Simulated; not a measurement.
## Resistance of the hcp Ru(0001) / hcp Os(0001) interface

Aim: the specific resistance of the hcp Ru(0001) / hcp Os(0001) interface.

Calculated with an electronic-structure code; plane-wave DFT, PBE, PAW files; ballistic transport by layer matching (Landauer), zero bias; PAW set soft_1, in the first sound run; inputs show where later runs differ.

### 1. The structure

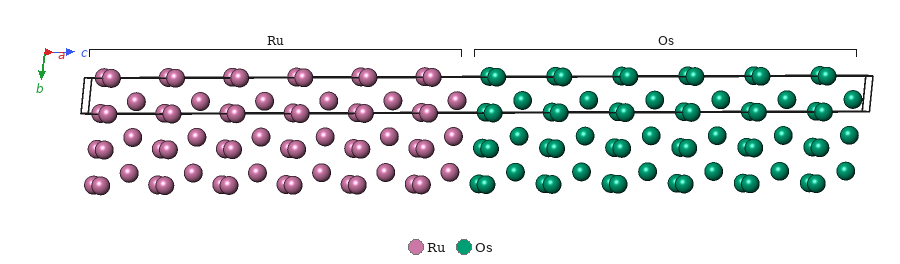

Start, viewed from the side, with the c axis across the page; ruthenium pink, osmium teal. 1×3×1 cells are drawn. Some periodic images of atoms are drawn too.

The cell holds 24 atoms: 12 Ru and 12 Os. Cell: a = 2.720 Å, b = 2.720 Å, c = 51.613 Å, α = 90.0°, β = 90.0°, γ = 120.0°. It derives from Ru and Os. Regions: Ru, 12 atoms (12 Ru); Os, 12 atoms (12 Os). The structure's axis is c.

### 2. Transmission: PBE

Both metals share one in-plane lattice, the mean of the two, each at its own atomic volume. The two leads are named in the middle of each metal, so that only one of the cell's two interfaces is crossed. The mesh across the current, 52×52, is finer than the density's, because channels open and close sharply across the zone. Energies from -0.27 to 0.27 eV in steps of 0.036 eV cover the slope of the Fermi function at 300 K, so the program can form a conductance.

The input, input.yaml:

```yaml
crystal:
  lattice:
    - [2.71995, 0.0, 0.0]
    - [-1.359975, 2.355545797, 0.0]
    - [0.0, 0.0, 51.6133565231]
  atoms:
    - { symbol: Ru, position: [0.0, 0.0, 0.0193748298] }
    - { symbol: Ru, position: [0.3333333333, 0.6666666667, 0.0604249058] }
    - { symbol: Ru, position: [0.0, 0.0, 0.1014749818] }
    - { symbol: Ru, position: [0.3333333333, 0.6666666667, 0.1425250578] }
    - { symbol: Ru, position: [0.0, 0.0, 0.1835751338] }
    - { symbol: Ru, position: [0.3333333333, 0.6666666667, 0.2246252098] }
    - { symbol: Ru, position: [0.0, 0.0, 0.2656752858] }
    - { symbol: Ru, position: [0.3333333333, 0.6666666667, 0.3067253618] }
    - { symbol: Ru, position: [0.0, 0.0, 0.3477754378] }
    - { symbol: Ru, position: [0.3333333333, 0.6666666667, 0.3888255138] }
    - { symbol: Ru, position: [0.0, 0.0, 0.4298755898] }
    - { symbol: Ru, position: [0.3333333333, 0.6666666667, 0.4709256658] }
    - { symbol: Os, position: [0.0, 0.0, 0.5125923325] }
    - { symbol: Os, position: [0.3333333333, 0.6666666667, 0.5548755898] }
    - { symbol: Os, position: [0.0, 0.0, 0.5971588471] }
    - { symbol: Os, position: [0.3333333333, 0.6666666667, 0.6394421045] }
    - { symbol: Os, position: [0.0, 0.0, 0.6817253618] }
    - { symbol: Os, position: [0.3333333333, 0.6666666667, 0.7240086191] }
    - { symbol: Os, position: [0.0, 0.0, 0.7662918765] }
    - { symbol: Os, position: [0.3333333333, 0.6666666667, 0.8085751338] }
    - { symbol: Os, position: [0.0, 0.0, 0.8508583912] }
    - { symbol: Os, position: [0.3333333333, 0.6666666667, 0.8931416485] }
    - { symbol: Os, position: [0.0, 0.0, 0.9354249058] }
    - { symbol: Os, position: [0.3333333333, 0.6666666667, 0.9777081632] }
kpoints:
  mp_grid: { grid: [16, 16, 1] }
hamiltonian:
  xc: pbe
  pseudopotentials: { kind: paw, paw: { folder: soft_1 } }
scf:
  occupations: { method: fermi_dirac, width: 0.1 }
output:
  transmission:
    leads: [[5, 7], [17, 19]]
    kmesh: [52, 52]
    e_range: [-0.27, 0.27]
    de: 0.036
  write_potential: true
  write_density: true
  volumetric_format: npy
  elf: true
```

Command:

```sh
> dft run input.yaml --threads 4 --pin off --max-ram 15360MiB --backend cpu --events-out ev --progress --plain --runs-dir out
```

Numbers of over 12 decimals in the logs are rounded to 6 here.

What it wrote:

```text
Engine: dft, aarch64-unknown-linux-gnu
Pseudopotentials: kind: paw
Pseudopotential: Ru, paw, valence charge 16, recommended cutoff 420 eV (normal), soft_1/Ru.paw
Pseudopotential: Os, paw, valence charge 16, recommended cutoff 420 eV (normal), soft_1/Os.paw
Functional definition: PBE
  parameter kappa = 0.804
  parameter beta = 0.066725
  exchange = pbe_x(kappa = kappa, mu = beta*pi^2/3)
  correlation = pbe_c(beta = beta)
Crystal: 24 atoms, lattice volume = 330.685 Å³
Basis set: ecut = 420 eV, 6503 PW (Γ)
Bands: 231, of which v1, the nominal top of the filled ones, is band 192 counted from 1 (191 counted from 0)
Symmetry: 12 space group operations
Space group: P-3m1 (ITA 164), of the structure as read, at distance tolerance 6.9e-5 Å
k-points: 30 of 256
Non-local potential: Ru, projectors of the file, l = 0: 3, l = 1: 2, l = 2: 2, l = 3: 1
Non-local potential: Os, projectors of the file, l = 0: 3, l = 1: 2, l = 2: 2, l = 3: 1
PAW form: soft (Blöchl's): semilocal exchange-correlation on the pseudo side does not see the compensation charge
PAW one-centre angular grid: Ru, 590 points (default); XC on 64 Gauss nodes
PAW one-centre angular grid: Os, 590 points (default); XC on 64 Gauss nodes
Initial density: superposition of atomic densities (chi_scale 0.1, normalization cell)
Initial wavefunctions: pseudopotential atomic-orbital guess
Functional: x = pbe(κ = 0.804, μ = 0.219515), c = pbe(β = 0.066725)
SCF iter   1: F=—  HF=-207185.902064 eV  |F-HF|=—  |Δ(HF+E_count)|=         —  Δρ=1.03e-1  dr2=1.28e2  ethr=3.10e-3  ⟨swp⟩=5.1  Hψ=22218  notcnv=0  defer=29
preconditioner: auto → Kerker (q_TF=auto, 2.797 Å⁻¹)  [metal: Δε(μ)=0.005 eV  Ē_g=5.909 eV  σ=0.100 eV  W_gap=0.01  n_scr=122 (ndim 8)  ℏωp=28.3 eV  f_vac=0.000  D(μ)=14.56/eV (n_scr^D=136)]
SCF iter   2: F=—  HF=-207178.108607 eV  |F-HF|=—  |Δ(HF+E_count)|=    7.79e0  Δρ=5.06e-2  dr2=1.72e1  ethr=3.10e-3  ⟨swp⟩=2.0  Hψ=12159  notcnv=0  defer=64
SCF iter   3: F=—  HF=-207175.957720 eV  |F-HF|=—  |Δ(HF+E_count)|=    2.15e0  Δρ=9.13e-3  dr2=5.36e0  ethr=3.10e-3  ⟨swp⟩=2.1  Hψ=10424  notcnv=0  defer=64
SCF iter   4: F=—  HF=-207175.962389 eV  |F-HF|=—  |Δ(HF+E_count)|=   4.67e-3  Δρ=2.87e-3  dr2=1.27e0  ethr=1.39e-3  ⟨swp⟩=1.0  Hψ=7981  notcnv=0  defer=64
SCF iter   5: F=—  HF=-207175.959563 eV  |F-HF|=—  |Δ(HF+E_count)|=   2.83e-3  Δρ=3.86e-4  dr2=2.93e-2  ethr=3.30e-4  ⟨swp⟩=1.0  Hψ=6860  notcnv=0  defer=64
SCF iter   6: F=—  HF=-207175.959356 eV  |F-HF|=—  |Δ(HF+E_count)|=   2.07e-4  Δρ=1.50e-4  dr2=8.05e-3  ethr=7.63e-6  ⟨swp⟩=1.0  Hψ=6860  notcnv=0  defer=64
SCF iter   7: F=—  HF=-207175.959342 eV  |F-HF|=—  |Δ(HF+E_count)|=   1.37e-5  Δρ=4.96e-5  dr2=4.96e-5  ethr=2.10e-6  ⟨swp⟩=1.0  Hψ=6860  notcnv=0  defer=64
SCF iter   8: F=—  HF=-207175.959656 eV  |F-HF|=—  |Δ(HF+E_count)|=   3.14e-4  Δρ=1.23e-5  dr2=1.78e-5  ethr=1.29e-8  ⟨swp⟩=1.1  Hψ=6932  notcnv=0  defer=65
SCF iter   9: F=—  HF=-207175.959656 eV  |F-HF|=—  |Δ(HF+E_count)|=   4.39e-8  Δρ=3.80e-6  dr2=1.25e-6  ethr=4.64e-9  ⟨swp⟩=1.0  Hψ=6860  notcnv=0  defer=65
SCF iter  10: F=—  HF=-207175.959656 eV  |F-HF|=—  |Δ(HF+E_count)|=   7.28e-9  Δρ=1.29e-6  dr2=2.40e-7  ethr=3.25e-10  ⟨swp⟩=1.0  Hψ=6860  notcnv=0  defer=65
SCF iter  11: F=-207175.959656 eV  HF=-207175.959656 eV  |F-HF|=6.52e-9  |Δ(HF+E_count)|=   2.82e-9  Δρ=4.53e-7  dr2=6.72e-9  ethr=2.60e-11  ⟨swp⟩=4.2  Hψ=8596  notcnv=0
SCF 1 converged in 11 iterations: F = -207175.959656 eV  dr2 = 6.72e-9
  greatest PAW one-centre occupation: 1.000 electrons in one spin orbital (limit 2), on the Os atom at site 23 (counted from 0), in its partial waves of l = 0
transmission: 1416 of 14112 steps passed
transmission: 2823 of 14112 steps passed
[...]
transmission: 14112 of 14112 steps passed
SCF converged after 11 iterations
Free energy (F): -207175.959656 eV
Harris-Foulkes:  -207175.959656 eV  (|F-HF|=6.52e-9)
Internal energy: -207175.424822 eV  (E = F + TS)
E sigma→0 (E₀):  -207175.692239 eV
Entropy (-TS):   -0.534834 eV (-22.285 meV/atom)
Fermi energy:    24.721376 eV
--- Per-component energies (eV) ---
  E_band       = -1444.692937
  E_kinetic    = 11434.907261
  E_local      = -27146.809638  (includes V_loc(G=0)·N_el)
  E_nonlocal   = 7301.930474
  E_hartree    = 9467.803978
  E_xc         = -4851.828531
  E_vxc        = -5541.980573  (∫ρ·V_xc dr)
  E_paw        = -150583.732226  (= ΣΔE_a)
  E_vpaw       = -6428.366813  (= ΣTr[D̂ρ^β])
  E_aug_tail   = 0.012798  (compensation charges beyond the density's cutoff)
  E_ewald      = -52797.708938
  E_smearing   = -0.534834  (= −TS)
  E_closure    = -0.000000  (closes the sum)
  Σ components = -207175.959656   (vs F -207175.959656, Δ=0.00e0)
--- Band table (eV; the first three rows and the last of 30) ---
  k-point 0: bands = [... 188 lower, 23.3476, 23.3676, 23.3676, 23.4352, 23.4558, 23.6615, 23.6615, 23.6760, ... 35 higher]
  k-point 1: bands = [... 188 lower, 23.2061, 23.2654, 23.2749, 23.2765, 23.2906, 23.5978, 23.6012, 23.6069, ... 35 higher]
  k-point 2: bands = [... 188 lower, 23.0325, 23.0823, 23.1181, 23.1575, 23.2094, 23.2907, 23.3155, 23.4430, ... 35 higher]
  k-point 29: bands = [... 188 lower, 25.5776, 25.6023, 25.6680, 25.6834, 25.7055, 25.7694, 25.8428, 25.8531, ... 35 higher]
--- Transmission ---
  basis      : 55 plane waves across, 56 finite elements along
  points     : 252, standing for a mesh of 52 x 52
  filling    : by the input's occupations and mesh, since the crystals that have channels conduct as metals do. If one of these is a semiconductor, that mesh has misplaced its level
  energies   : 16 from -0.270000 to 0.270000 eV about the Fermi level, 0.036000 eV apart; the leads are filled to 0.000000 eV, and channels, transmission and decay are at 0.018000 eV
  crystal 0  : Ru2, at the sites [5, 7], period 4.2375 Å, over 25.42 Å; its Hamiltonian steps by up to 0.4 meV
    offset         : up to 0.0000 Å between an atom of the period and one for which it stands
    filled         : 9.5 meV over the level at which it is neutral
    channels       : 1.391272e0 a spin
    conductance    : 1.6954e15 S/m² at 300 K; may be off by some 0.0 % by where its bands' edges are placed, 2.2 % from the k-mesh, 0.3 % from the distance to neutral
    slowest decay  : 0.0395 /Å at (0.2885, 0.0962)
  crystal 1  : Os2, at the sites [17, 19], period 4.3648 Å, over 26.19 Å; its Hamiltonian steps by up to 0.6 meV
    offset         : up to 0.0000 Å between an atom of the period and one for which it stands
    filled         : 10.6 meV over the level at which it is neutral
    channels       : 1.215607e0 a spin
    conductance    : 1.4389e15 S/m² at 300 K; may be off by some 0.0 % by where its bands' edges are placed, 1.8 % from the k-mesh, 0.3 % from the distance to neutral
    slowest decay  : 0.0561 /Å at (0.2692, 0.1923)
  junction   : crystal 0 to crystal 1, 13.35 to 34.79 Å
    transmission   : 1.148467e0 a spin
    conductance    : 1.3777e15 S/m² at 300 K (1.3760e15 on every other point, 1.3817e15 on every other energy)
    error estimate : 0.3 % from the energy spacing and 0.1 % from band edges of the leads and from resonances (wavevectors taken as independent; lower de), 1.3 % from the k-mesh, 4.6 % from the steps of its leads' Hamiltonians or their offsets (lay more layers), 0.0 % from the distance to neutral
    resistance     : 8.3416e-5 Ω µm² beyond half of each lead's own
```

The job ended after 5.8 min (4 threads of Arm Neoverse V1, shared host; peak memory 2.6 GiB).

Numbers from this step:

* free energy: -207175.9597 eV
* energy at zero smearing: -207175.6922 eV
* Fermi energy: 24.72 eV
* cell area: 6.407 Å²
* step of the lead's potential: 0.4 meV
* ballistic conductance of the lead: 1.70e15 S/m²
* estimated errors of the lead's conductance: 0, 2.2, 0.3 % (band edges, k-mesh, distance from neutral)
* lead conductance per cell: 1.402 G₀
* step of the upper lead's potential: 0.6 meV
* ballistic conductance of the upper lead: 1.44e15 S/m²
* conductance of the junction: 1.38e15 S/m²
* junction conductance per cell: 1.139 G₀
* estimated errors of the junction's conductance: 0.3, 0.1, 1.3, 4.6, 0 % (energy step, band edges, k-mesh, leads' steps, distance from neutral)
* area resistance that the stack adds (contact term taken off, spin by spin): 0.08342 fΩ m²

Per spin. Table of transmission, zone mean by energy, zero at the Fermi level:

| energy (eV) | transmission, zone mean |
| --- | --- |
| -0.270 | 1.16 |
| -0.234 | 1.20 |
| -0.198 | 1.18 |
| -0.162 | 1.16 |
| -0.126 | 1.15 |
| -0.090 | 1.14 |
| -0.054 | 1.13 |
| -0.018 | 1.13 |
| 0.018 | 1.15 |
| 0.054 | 1.14 |
| 0.090 | 1.13 |
| 0.126 | 1.13 |
| 0.162 | 1.11 |
| 0.198 | 1.10 |
| 0.234 | 1.11 |
| 0.270 | 1.12 |

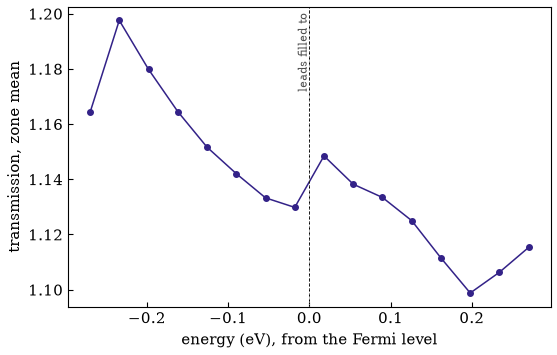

Transmission, zone mean, plotted against energy.

Per spin. The open channels, zone mean by energy, zero at the Fermi level:

```
energy (eV)  lead  upper lead
     -0.270  1.48        1.20
     -0.234  1.47        1.25
     -0.198  1.42        1.24
     -0.162  1.40        1.21
     -0.126  1.40        1.21
     -0.090  1.37        1.18
     -0.054  1.43        1.16
     -0.018  1.43        1.16
      0.018  1.39        1.22
      0.054  1.37        1.21
      0.090  1.33        1.20
      0.126  1.36        1.16
      0.162  1.37        1.15
      0.198  1.39        1.14
      0.234  1.40        1.16
      0.270  1.36        1.19
```

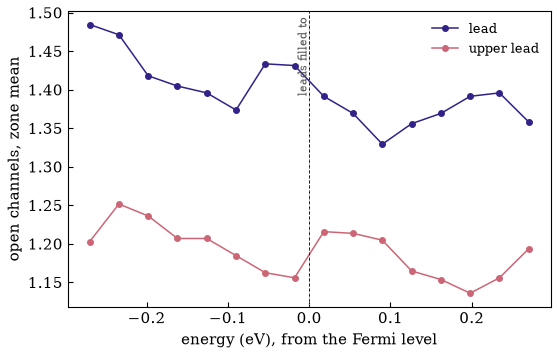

Open channels, zone mean, plotted against energy.

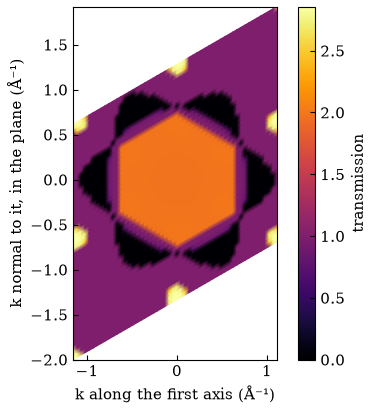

Transmission over k1 and k2. At -0.0180 eV from the Fermi level (the log's summary may quote the solved energy on the other side of it).

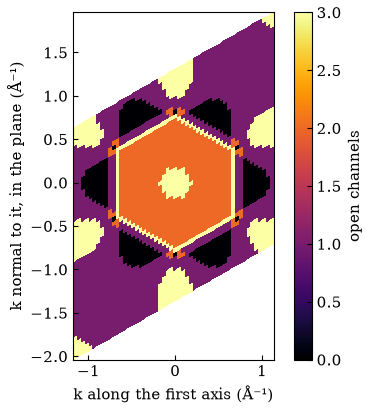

Open channels over k1 and k2. At -0.0180 eV from the Fermi level (the log's summary may quote the solved energy on the other side of it).

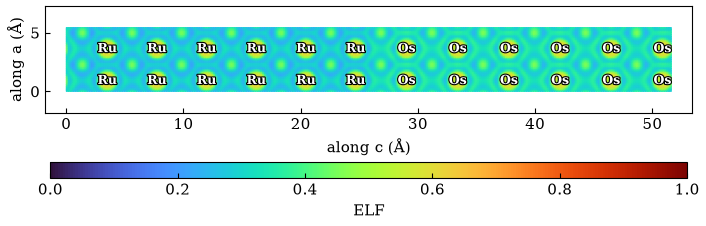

ELF in the ca plane at fractional y = 0.667, with atoms of Ru and Os within 0.2 Å of it. It is the smooth field of the valence electrons, not physical close to the nuclei.

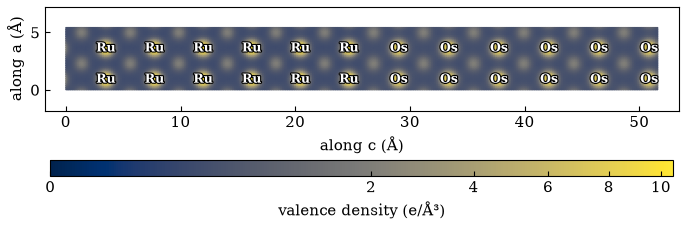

Valence density in the ca plane at fractional y = 0.667, with atoms of Ru and Os within 0.2 Å of it. It is the smooth field of the valence electrons, not physical close to the nuclei. The colour scale is stretched toward low values.

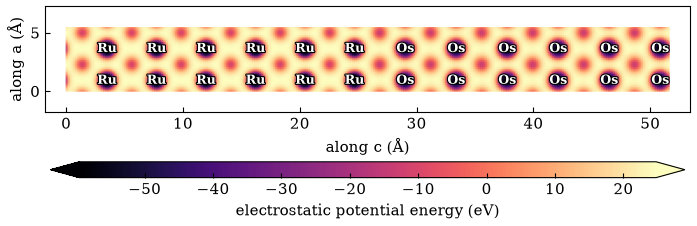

Electrostatic potential energy in the ca plane at fractional y = 0.667, with atoms of Ru and Os within 0.2 Å of it. With pseudopotentials it is smooth inside the atoms' cores, unlike the true potential.

The larger of the two leads' potential steps is 0.6 meV from period to period, small in itself. The program estimates the junction's conductance to 1.3 % from the k-mesh, 0 % from the leads' distance from neutral and 4.6 % from their steps.

### 3. Resistance: PBE

This step: plane-wave DFT, PBE, PAW files; ballistic transport by layer matching (Landauer), zero bias; specific resistance of one interface, 1/T less the mean of the leads' 1/N; PAW set soft_1.

This step gave:

```yaml
area_resistance: 0.08459 fΩ m²
t_over_the_leads_mean_channel_count: 0.8773
twice_the_interface_resistance_2ar_or_2ar_star_for_magnets: 0.1692 fΩ m²
```

Twice the interface resistance is 0.169 fΩ m² here.

By hand, with T and the leads' channels N averaged over the energies near the Fermi level: RA = A (h/2e²)(1/T − ½[1/N₁ + 1/N₂]) = 6.407×10⁻²⁰ m² × 12 906 Ω × (1/1.137 − ½[1/1.406 + 1/1.187]) = 0.0846 fΩ m².

### 4. Transmission: PBE, coarse mesh, least span asked of the mesh across the current 40 Å

The same cell on a mesh a third as fine shows what a quick run would give. To save time only the energies from -0.06 to 0.06 eV are solved. The mesh is 18×18 and the cutoff, the files' own for this level, 420 eV.

This step: plane-wave DFT, PBE, PAW files; ballistic transport by layer matching (Landauer), zero bias; PAW set soft_1.

Edit input.yaml of step 2 so:

```diff
@@ -40,5 +40,5 @@
     leads: [[5, 7], [17, 19]]
-    kmesh: [52, 52]
-    e_range: [-0.27, 0.27]
-    de: 0.036
+    kmesh: [18, 18]
+    e_range: [-0.06, 0.06]
+    de: 0.04
   write_potential: true
@@ -46,2 +46 @@
   volumetric_format: npy
-  elf: true
```

What it wrote:

```text
[...]
Crystal: 24 atoms, lattice volume = 330.685 Å³
Basis set: ecut = 420 eV, 6503 PW (Γ)
Bands: 231, of which v1, the nominal top of the filled ones, is band 192 counted from 1 (191 counted from 0)
Symmetry: 12 space group operations
[...]
k-points: 30 of 256
[...]
SCF iter   1: F=—  HF=-207185.902064 eV  |F-HF|=—  |Δ(HF+E_count)|=         —  Δρ=1.03e-1  dr2=1.28e2  ethr=3.10e-3  ⟨swp⟩=5.1  Hψ=22218  notcnv=0  defer=29
[...]
SCF iter  11: F=-207175.959656 eV  HF=-207175.959656 eV  |F-HF|=6.52e-9  |Δ(HF+E_count)|=   2.82e-9  Δρ=4.53e-7  dr2=6.72e-9  ethr=2.60e-11  ⟨swp⟩=4.2  Hψ=8596  notcnv=0
SCF 1 converged in 11 iterations: F = -207175.959656 eV  dr2 = 6.72e-9
[...]
transmission: 208 of 2072 steps passed
transmission: 416 of 2072 steps passed
[...]
transmission: 2072 of 2072 steps passed
SCF converged after 11 iterations
Free energy (F): -207175.959656 eV
[...]
Internal energy: -207175.424822 eV  (E = F + TS)
E sigma→0 (E₀):  -207175.692239 eV
Entropy (-TS):   -0.534834 eV (-22.285 meV/atom)
Fermi energy:    24.721376 eV
[...]
--- Band table (eV; the first three rows and the last of 30) ---
  k-point 0: bands = [... 188 lower, 23.3476, 23.3676, 23.3676, 23.4352, 23.4558, 23.6615, 23.6615, 23.6760, ... 35 higher]
  k-point 1: bands = [... 188 lower, 23.2061, 23.2654, 23.2749, 23.2765, 23.2906, 23.5978, 23.6012, 23.6069, ... 35 higher]
  k-point 2: bands = [... 188 lower, 23.0325, 23.0823, 23.1181, 23.1575, 23.2094, 23.2907, 23.3155, 23.4430, ... 35 higher]
  k-point 29: bands = [... 188 lower, 25.5776, 25.6023, 25.6680, 25.6834, 25.7055, 25.7694, 25.8428, 25.8531, ... 35 higher]
--- Transmission ---
  basis      : 55 plane waves across, 56 finite elements along
  points     : 37, standing for a mesh of 18 x 18
[...]
channels       : 1.450617e0 a spin
    conductance    : none, the energies end too early or step too widely for 300 K: set another output.transmission.e_range or a lower de, or, where they end at an eighth of basis.ecutwfc, a higher one
    slowest decay  : 0.1011 /Å at (0.2222, 0.2222)
[...]
channels       : 1.132716e0 a spin
[...]
slowest decay  : 0.0415 /Å at (0.1667, 0.1667)
  junction   : crystal 0 to crystal 1, 13.35 to 34.79 Å
    transmission   : 1.100160e0 a spin
[...]
```

Wall time 57 s (4 threads); peak memory 2.6 GiB.

The run finished; it serves as a test, and its numbers are not taken as the result.

### 5. Resistance: PBE, coarse mesh

This step: plane-wave DFT, PBE, PAW files; ballistic transport by layer matching (Landauer), zero bias; specific resistance of one interface, 1/T less the mean of the leads' 1/N; PAW set soft_1.

This step gave:

```
area resistance                                           : 0.09084 fΩ m²
T over the leads' mean channel count                      : 0.8672
twice the interface resistance (2AR, or 2AR* for magnets) : 0.1817 fΩ m²
```

Twice the interface resistance is 0.182 fΩ m² here, against 0.169 in the first run; 86.7 % of the two leads' mean channel count pass, 87.7 % before.

[end of part 1 of 3]

[Logs are printed without paths, hosts, clocks, repeated set-up lines and the standing remarks that a program may print on its own settings, such as how far it seeks lower states.]

[Hosts, paths, dates, database ids (printed as entryN), source tags and the programs' standing remarks are cut or masked in the printed files.]
